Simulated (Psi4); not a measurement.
# Excited-state calculation, with input and output: SiH₂S₂ (part 1 of 2)

SiH₂S₂, SMILES S[Si]S, computed with TDHF/pcSseg-1, RHF (Psi4 1.11).

The geometry comes from this level: PBE0-D4/def2-TZVP.

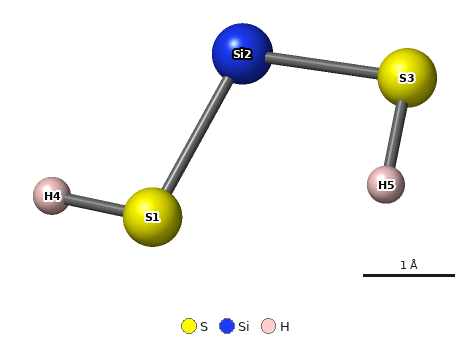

The structure (ball-and-stick view, seen at a tilt; atoms are numbered from 1 in the order of the input).

Input file (job.dat)
```
memory 1600 MB

molecule mol {
  0 1
  S     -0.640700    -1.023800    -0.541200
  Si    -0.655200     0.968900     0.237800
  S      1.426500     1.117300     0.734200
  H     -1.954700    -1.042200    -0.825100
  H      1.874100    -0.093900     0.352900
  symmetry c1
}

set basis pcSseg-1
set tdscf_states 3
set tdscf_tda false

energy("td-scf")
print_variables()
```

Run as:
```bash
psi4 -n 1 job.dat job.out
```

What the program printed
```
Psi4 1.11 release

   => Loading Basis Set <=

    Name: PCSSEG-1
    Role: ORBITAL
    Keyword: BASIS

         ---------------------------------------------------------
                                   SCF
                              RHF Reference
                        1 Threads,   1525 MiB Core
         ---------------------------------------------------------

  ==> Geometry <==

    Molecular point group: c1
    Full point group: C1

    Geometry (in Angstrom), charge = 0, multiplicity = 1:

       Center              X                  Y                   Z               Mass
    ------------   -----------------  -----------------  -----------------  -----------------
         S           -0.712151724532    -1.331999424883    -0.672646233429    31.972071174400
         SI          -0.726651724532     0.660700575117     0.106353766571    27.976926534650
         S            1.355048275468     0.809100575117     0.602753766571    31.972071174400
         H           -2.026151724532    -1.350399424883    -0.956546233429     1.007825032230
         H            1.802648275468    -0.402099424883     0.221453766571     1.007825032230

  Running in c1 symmetry.

  Rotational constants: A =      0.41043  B =      0.09618  C =      0.07792 [cm^-1]
  Rotational constants: A =  12304.28775  B =   2883.41284  C =   2335.99162 [MHz]
  Nuclear repulsion =  175.698373892507874

  Charge       = 0
  Multiplicity = 1
  Electrons    = 48
  Nalpha       = 24
  Nbeta        = 24

  ==> Algorithm <==

  SCF Algorithm Type is DF.
  DIIS enabled.
  MOM disabled.
  Fractional occupation disabled.
  Guess Type is SAD.
  Energy threshold   = 1.00e-06
  Density threshold  = 1.00e-06
  Integral threshold = 1.00e-12

  ==> Primary Basis <==

  Basis Set: PCSSEG-1
    Blend: PCSSEG-1
    Number of shells: 36
    Number of basis functions: 82
    Number of Cartesian functions: 85
    Spherical Harmonics?: true
    Max angular momentum: 2

   => Loading Basis Set <=

    Name: (PCSSEG-1 AUX)
    Role: JKFIT
    Keyword: DF_BASIS_SCF

  ==> Integral Setup <==

  DFHelper Memory: AOs need 0.022 GiB; user supplied 1.118 GiB.
  SCF_SUBTYPE=INCORE selected. In-core MEM_DF algorithm will be used.
  Using in-core AOs.

  ==> MemDFJK: Density-Fitted J/K Matrices <==

    J tasked:                   Yes
    K tasked:                   Yes
    wK tasked:                   No
    Memory [MiB]:              1144
    Algorithm:                 Core
    Schwarz Cutoff:           1E-12
    Mask sparsity (%):       6.9601
    Fitting Condition:        1E-10

   => Auxiliary Basis Set <=

  Basis Set: (PCSSEG-1 AUX)
    Blend: DEF2-UNIVERSAL-JKFIT
    Number of shells: 126
    Number of basis functions: 420
    Number of Cartesian functions: 505
    Spherical Harmonics?: true
    Max angular momentum: 4

  Minimum eigenvalue in the overlap matrix is 1.5099840210E-02.
  Reciprocal condition number of the overlap matrix is 3.6515796388E-03.
    Using symmetric orthogonalization.

  ==> Pre-Iterations <==

  SCF Guess: Superposition of Atomic Densities via on-the-fly atomic UHF (no occupation information).

   -------------------------
    Irrep   Nso     Nmo
   -------------------------
     A         82      82
   -------------------------
    Total      82      82
   -------------------------

  ==> Iterations <==

                           Total Energy        Delta E     RMS |[F,P]|

   @DF-RHF iter SAD: -1084.63017807516826   -1.08463e+03   0.00000e+00
   @DF-RHF iter   1: -1085.06134340157791   -4.31165e-01   4.13533e-03 DIIS/ADIIS
   @DF-RHF iter   2: -1085.10903797616288   -4.76946e-02   1.29791e-03 DIIS/ADIIS
   @DF-RHF iter   3: -1085.11428038164240   -5.24241e-03   3.05577e-04 DIIS/ADIIS
   @DF-RHF iter   4: -1085.11513214493584   -8.51763e-04   9.42753e-05 DIIS
   @DF-RHF iter   5: -1085.11521458006018   -8.24351e-05   2.60138e-05 DIIS
   @DF-RHF iter   6: -1085.11522411912824   -9.53907e-06   8.06841e-06 DIIS
   @DF-RHF iter   7: -1085.11522523380313   -1.11467e-06   2.80737e-06 DIIS
   @DF-RHF iter   8: -1085.11522535763493   -1.23832e-07   6.51922e-07 DIIS
  Energy and wave function converged.

  ==> Post-Iterations <==

    Orbital Energies [Eh]
    ---------------------

    Doubly Occupied:

       1A    -91.982663     2A    -91.976690     3A    -68.850596
       4A     -8.972196     5A     -8.966071     6A     -6.665357
       7A     -6.664417     8A     -6.663148     9A     -6.659382
      10A     -6.658196    11A     -6.657100    12A     -6.180641
      13A     -4.291906    14A     -4.291334    15A     -4.290962
      16A     -1.007271    17A     -0.963807    18A     -0.652701
      19A     -0.585564    20A     -0.518828    21A     -0.446003
      22A     -0.430986    23A     -0.383956    24A     -0.351727

    Virtual:

      25A      0.026635    26A      0.102068    27A      0.126069
      28A      0.154931    29A      0.189113    30A      0.291138
      31A      0.360055    32A      0.391104    33A      0.425292
      34A      0.452638    35A      0.523638    36A      0.566071
      37A      0.616092    38A      0.624704    39A      0.637787
      40A      0.663871    41A      0.678658    42A      0.691755
      43A      0.715353    44A      0.727494    45A      0.773538
      46A      0.784900    47A      0.863934    48A      0.872511
      49A      0.875491    50A      0.904018    51A      0.969147
      52A      1.055401    53A      1.066482    54A      1.090967
      55A      1.229587    56A      1.259669    57A      1.310267
      58A      1.442081    59A      2.230726    60A      2.238331
      61A      2.255332    62A      2.273611    63A      2.897624
      64A      2.903550    65A      3.105170    66A      3.229707
      67A      3.266790    68A      4.082137    69A      4.087783
      70A      4.195060    71A      4.212044    72A      4.357904
      73A      4.405518    74A     15.702887    75A     15.792059
      76A     15.827352    77A     19.787386    78A     19.793310
      79A     19.859472    80A     19.865555    81A     19.941224
      82A     19.975655

    Final Occupation by Irrep:
              A
    DOCC [    24 ]
    NA   [    24 ]
    NB   [    24 ]

  @DF-RHF Final Energy: -1085.11522535763493

   => Energetics <=

    Nuclear Repulsion Energy =            175.6983738925078740
    One-Electron Energy =               -1851.4043095634931433
    Two-Electron Energy =                 590.5907103133503142
    Total Energy =                      -1085.1152253576351541

Computation Completed

Properties will be evaluated at   0.000000,   0.000000,   0.000000 [a0]

Properties computed using the SCF density matrix

 Multipole Moments:

 ------------------------------------------------------------------------------------
     Multipole            Electronic (a.u.)      Nuclear  (a.u.)        Total (a.u.)
 ------------------------------------------------------------------------------------

 L = 1.  Multiply by 2.5417464519 to convert [e a0] to [Debye]
 Dipole X            :         -0.2758633           -0.2084042           -0.4842675
 Dipole Y            :          1.3879568           -1.6423088           -0.2543520
 Dipole Z            :          0.4868079           -0.6886525           -0.2018446
 Magnitude           :                                                    0.5830533

 ------------------------------------------------------------------------------------

	total time  =          1 seconds =       0.02 minutes

******************************************************************************************
**********                               WARNING                                **********
**********       The names of excited state variables changed between 1.5       **********
**********     and 1.6. For a quick solution, remove the symmetry specifier     **********
**********   from the variable name. For full details, see 'Notes on Psivars'   **********
**********                        in the documentation.                         **********
******************************************************************************************

         ---------------------------------------------------------
                         TDSCF excitation energies
         ---------------------------------------------------------

  ==> Options <==

     Residual threshold  : 1.0000e-04
     Initial guess       : denominators
     Reference           : RHF
     Solver type         : RPA (Hamiltonian)

  ==> Requested Excitations <==

      3 singlet states with A symmetry

  ==> Seeking the lowest 3 singlet states with A symmetry

                        Generalized Hamiltonian Solver

  ==> Options <==

    Max number of iterations        = 60
    Eigenvector tolerance           = 1.0000e-04
    Max number of expansion vectors = 600

  => Iterations <=
                              Max[D[value]]     Max[|R|]   # vectors
  HamiltonianSolver iter   1:   2.57623e-01  2.13214e-01     12
  HamiltonianSolver iter   2:   1.33959e-02  6.37705e-02     18
  HamiltonianSolver iter   3:   1.06454e-03  2.78366e-02     24
  HamiltonianSolver iter   4:   1.05197e-04  9.41367e-03     30
  HamiltonianSolver iter   5:   1.33767e-05  5.34815e-03     36
  HamiltonianSolver iter   6:   6.38366e-06  3.52116e-03     42
  HamiltonianSolver iter   7:   1.64080e-06  1.30127e-03     48
  HamiltonianSolver iter   8:   1.39675e-07  3.18334e-04     52
  HamiltonianSolver iter   9:   7.65176e-09  7.94344e-05     54      Converged

******************************************************************************************
**********                               WARNING                                **********
**********  Length-gauge rotatory strengths are **NOT** gauge-origin invariant  **********
******************************************************************************************

                                    Excitation Energy         Total Energy        Oscillator Strength             Rotatory Strength
     #   Sym: GS->ES (Trans)        au              eV              au          au (length)    au (velocity)    au (length)    au (velocity)
    ---- -------------------- --------------- --------------- --------------- --------------- --------------- --------------- ---------------
     1        A->A (1 A)       0.14462         3.93530        -1084.97061      0.0453          0.0736         -0.0000          0.0000
     2        A->A (1 A)       0.21421         5.82905        -1084.90101      0.0298          0.0104          0.0000          0.0000
     3        A->A (1 A)       0.24324         6.61901        -1084.87198      0.0005          0.0010         -0.0000          0.0001

Contributing excitations and de-excitations
Only contributions with abs(coeff) > 1.00e-01 will be printed:

Excited State    1 (1 A):   0.14462 au   315.06 nm f = 0.0453
  Sums of squares: Xssq =  1.014369e+00; Yssq =  1.436884e-02; Xssq - Yssq =  1.000000e+00
     24a  ->  25a    -0.996339 (99.269%)
     24a  ->  33a     0.101207 ( 1.024%)

Excited State    2 (1 A):   0.21421 au   212.70 nm f = 0.0298
  Sums of squares: Xssq =  1.003814e+00; Yssq =  3.813868e-03; Xssq - Yssq =  1.000000e+00
     23a  ->  25a    -0.940830 (88.516%)
     24a  ->  26a    -0.288998 ( 8.352%)

Excited State    3 (1 A):   0.24324 au   187.32 nm f = 0.0005
  Sums of squares: Xssq =  1.003321e+00; Yssq =  3.321036e-03; Xssq - Yssq =  1.000000e+00
     19a  ->  25a     0.110656 ( 1.224%)
     20a  ->  25a    -0.126650 ( 1.604%)
     21a  ->  25a     0.968896 (93.876%)

******************************************************************************************
**********                               WARNING                                **********
**********       The names of excited state variables changed between 1.5       **********
**********     and 1.6. For a quick solution, remove the symmetry specifier     **********
**********   from the variable name. For full details, see 'Notes on Psivars'   **********
**********                        in the documentation.                         **********
******************************************************************************************
```

Cost: the Psi4 run behind this (5 atoms in its input) needed 4.2 s of wall time on one thread of Intel Xeon Platinum 8375C (Ice Lake). The host was shared with other jobs, which can slow a run.
